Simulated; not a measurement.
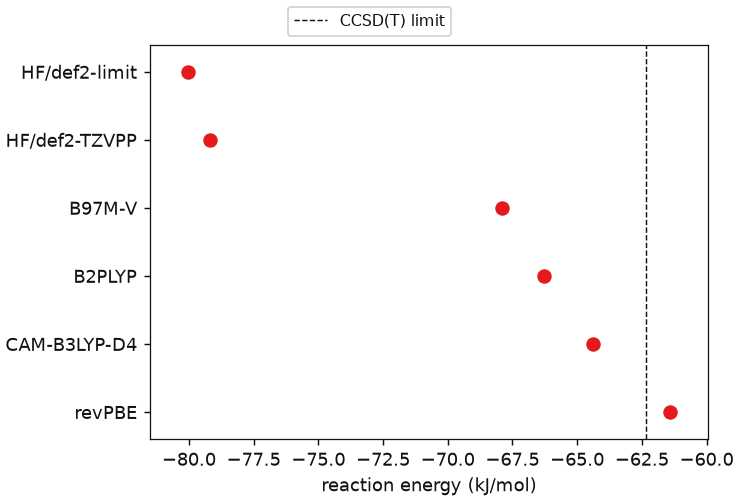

Electronic reaction energy of BSnNH₆ (N[BH][SnH3]) + H₂S (S) → SnH₄S ([SH][SnH3]) + BNH₄ (BN) (SMILES in brackets) at several levels (functionals in def2-TZVPP unless a basis is named), isolated molecules at PBE0-D4 triple-zeta geometries, minima by their frequencies, no zero-point or thermal terms. The line is frozen-core CCSD(T) at the basis limit (MP2 extrapolated from triple and quadruple zeta, plus CCSD(T) less MP2 in a smaller set). B2PLYP holds a correlation term that converges slowly with the basis, so part of the distance to the limit is basis error. No dispersion term is added to B2PLYP and revPBE. Core potentials past Kr.

### What range do the values span, the line included?

From −80.0 kJ/mol (HF/def2-limit) to −61.4 kJ/mol (revPBE).

### Give the values.

```csv
level,kJ/mol,less CCSD(T) limit
HF/def2-limit,−80.0,−17.7
HF/def2-TZVPP,−79.2,−16.8
B97M-V,−67.9,−5.6
B2PLYP,−66.3,−3.9
CAM-B3LYP-D4,−64.4,−2.1
revPBE,−61.4,0.9
CCSD(T) limit,−62.3,0.0
```

Note: outer-core shells are correlated without core-valence functions, which makes the correlated values less sure; spin-orbit coupling is left out, and with Sn it can shift these values.
